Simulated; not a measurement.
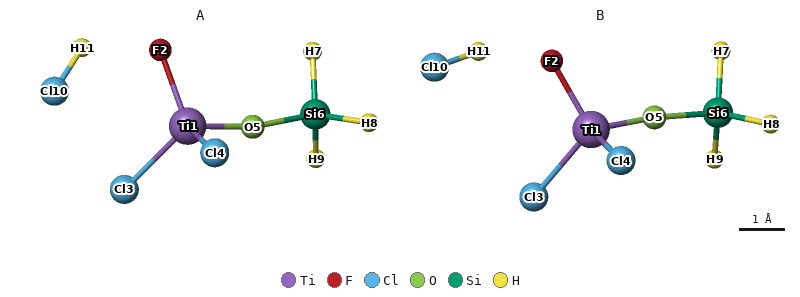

Two geometries of TiSiH$_{4}$OCl$_{3}$F, drawn at one scale. One is the start of a relaxation, the other its converged end. Style: ball-and-stick. Shown at a tilt.

Level of theory: RKS PBE/def2-SVP. (no spin polarisation; force threshold 0.03 eV/Å; at most 50 steps)

Which one is relaxed?

Structure B is the relaxed one. The run was meant to prepare an end point of a later path (reaction) calculation, from a guessed geometry; whether the relaxed structure still is that end point isn't judged here. After 10 accepted moves (13 points after the start) the energy has fallen by 0.053 eV. Largest force component: 0.76 eV/Å at the start, 0.017 eV/Å at the end. The line search rejected the trial steps at points 2, 9, 12 of the run, counted from 0. The forces were under the threshold at step 10 (counted from 0), but the run went on from there. Cl10 moves most after the best rigid fit: 0.71 Å. By element the largest moves are Cl 0.71 Å, F 0.36 Å, H 0.22 Å, O 0.22 Å, Ti 0.11 Å, Si 0.09 Å. Near-neighbour distances that change, for instance: Ti1–Cl10 3.571 → 4.258 Å, Cl10–H11 1.337 → 1.303 Å, Ti1–F2 1.803 → 1.769 Å. Bond angles that change, for instance: Ti1–O5–Si6 170.2° → 174.3°, F2–Ti1–O5 105.7° → 108.4°, Cl3–Ti1–Cl4 112.9° → 110.7°.

Run time: the PBE/def2-SVP relaxation behind this (11 atoms in its input) took 35 s of wall time on 4 threads of Intel Xeon Platinum 8488C (Sapphire Rapids), with a peak memory of 0.28 GiB. Command: `dft run input.yaml --threads 4 --pin off --max-ram 5120MiB --backend cpu --events-out ev --progress --plain --runs-dir out`. The host was shared, so the time is rough. The program was a development build.
